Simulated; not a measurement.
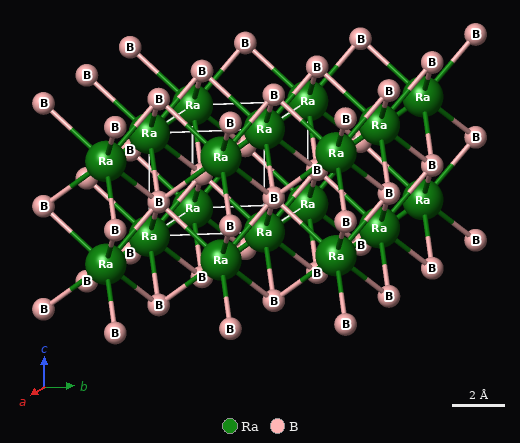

Starting structure of a crystal of RaB (built on the WC type) (coarse preliminary run). The picture is a ball-and-stick view of the cell of the calculation, repeated 2 × 2 × 1 with one cell outlined, seen slightly off an axis.

Case: volume 35.534 Å^3/atom.

The calculation used DFT PBEsol, scalar-relativistic, plane waves, PAW.

Input file:
```yaml
crystal:
  lattice:
    - [4.4738532932, 0.0, 0.0]
    - [-2.2369266466, 3.8744706048, 0.0]
    - [0.0, 0.0, 4.0999274439]
  atoms:
    - { symbol: Ra, position: [0.0, 0.0, 0.0] }
    - { symbol: B, position: [0.6666666667, 0.3333333333, 0.5] }
basis:
  ecutwfc: 600
  ecutrho_ratio: 5
kpoints:
  mp_grid: { grid: [6, 6, 4] }
hamiltonian:
  xc: pbesol
scf:
  occupations: { method: gaussian, width: 0.05 }
output:
  forces: true
  stress: true
  eigenvalues: true
relax:
  f_tol: 0.04
  max_steps: 40
  cell: { stress_tol: 0.4, fix: [volume] }
```

Run as
```bash
dft run input.yaml --threads 4 --pin off --max-ram 4096MiB --backend cpu --events-out ev --progress --plain --runs-dir out
```

### What does the optimiser find from here?

After 1 accepted move (2 points after the start) the energy has fallen by 1.8 meV per atom. All forces vanish by symmetry, so only the cell relaxes. The pressure goes from −3.76 to −3.85 GPa. The SCF was repeated once at an unchanged geometry on a basis and grid sized afresh for the cell, which shifted the energy by less than 0.05 meV per atom at most. The atoms keep their places relative to the cell (all moves are under 0.005 Å). The drawn cell changes at constant volume: a = b 4.474 → 4.502 Å (+0.6 %), c 4.100 → 4.049 Å (−1.2 %). The space group stays P-6m2 (No. 187).

The structure at the end:

```
Ra B
1.0
     4.50195    0.00000    0.00000
    -2.25097    3.89880    0.00000
     0.00000    0.00000    4.04892
Ra B
1 1
Direct
  0.00000 0.00000 0.00000
  0.66667 0.33333 0.50000
```

The end point in the same view:

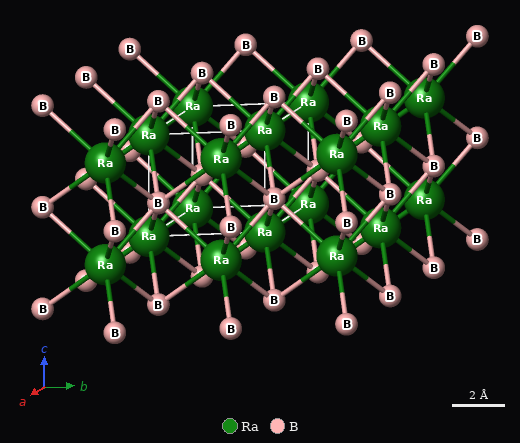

Limits of the set-up: the k-point mesh is coarse for a cell with partly filled bands.

A run of the PBEsol fixed-volume relaxation behind this (2 atoms in its input) needed 7.2 s (wall time) on 4 threads of Arm Neoverse N1, with a peak memory of 0.49 GiB. The host was shared, and the program was a development build.
